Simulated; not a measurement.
# How the atoms sit in AlGa₃P₄

AlGa₃P₄ in the cubic space group P4̄3m, with a = 5.459 Å. The picture shows the structure after relaxing cell and atoms with r²SCAN.

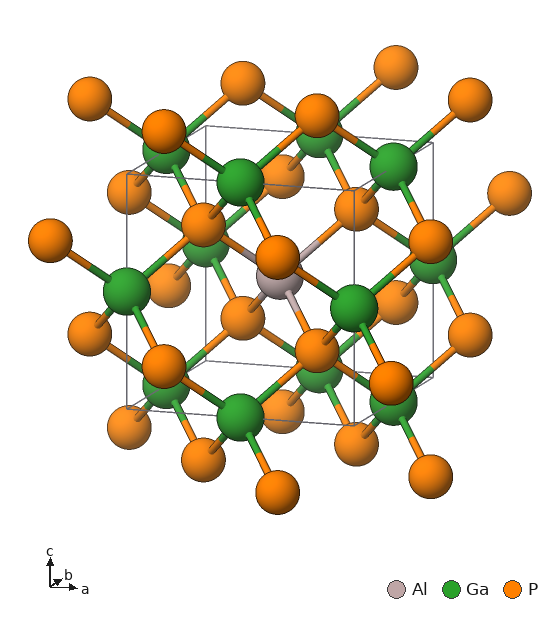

Thin lines mark the conventional cell. Atoms beyond the cell are drawn where they complete the neighbours of those inside.

## Questions

1. How many P atoms surround each Al, and how are they arranged?
2. By how many P atoms is Ga surrounded, and in which shape?
3. And seen from P: to which atoms is it bound?

## Answers

1. Four P, at the corners of a regular tetrahedron, 2.36 Å away.
2. Four P, at the corners of a regular tetrahedron, 2.36 Å away.
3. To one Al and three Ga.

The structure was constructed for the calculation and doesn't come from an experiment.

The run (cell relaxation, r2SCAN, AlGa3P4, 8 atoms, k-mesh 4×4×4, cutoff 500 eV) took 60 s on 4 threads of Intel Xeon at 2.50GHz (Skylake/Cascade Lake), shared host.
